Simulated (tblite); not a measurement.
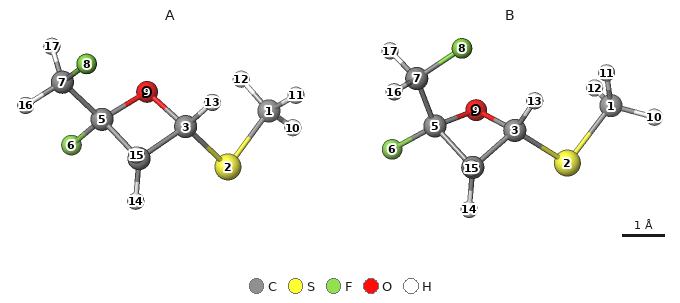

Two geometries of C₅H₈F₂OS, drawn at one scale. One is the start of a relaxation, the other its converged end. The picture is a ball-and-stick view, seen at a tilt.

Theory: GFN2-xTB geometry optimisation, gas phase (tblite 0.8.0). 

> Which one is relaxed?

Structure A is the relaxed one. Over 88 geometry steps the energy falls by 18.8 kcal/mol. An F atom moves most after the best rigid fit: 1.15 Å. By element the largest moves are F 1.15 Å, H 1.05 Å, O 0.60 Å, C 0.37 Å, S 0.09 Å. Some distances before and after: C–C 1.476 → 1.530 Å, C–O 1.382 → 1.432 Å, C–H 1.126 → 1.086 Å, C–F 1.407 → 1.376 Å. Among the angles between lasting bonds that change: S–C–O 105.6° → 113.4°, F–C–C 113.4° → 106.5°, O–C–H 117.6° → 110.8°. Groups turn about C–S by about 40°, C–C by about 25°, C–O by about 25°. The run took 1.9 s on 1 thread of Intel(R) Xeon(R) Processor @ 2.50GHz, with other jobs on the host.
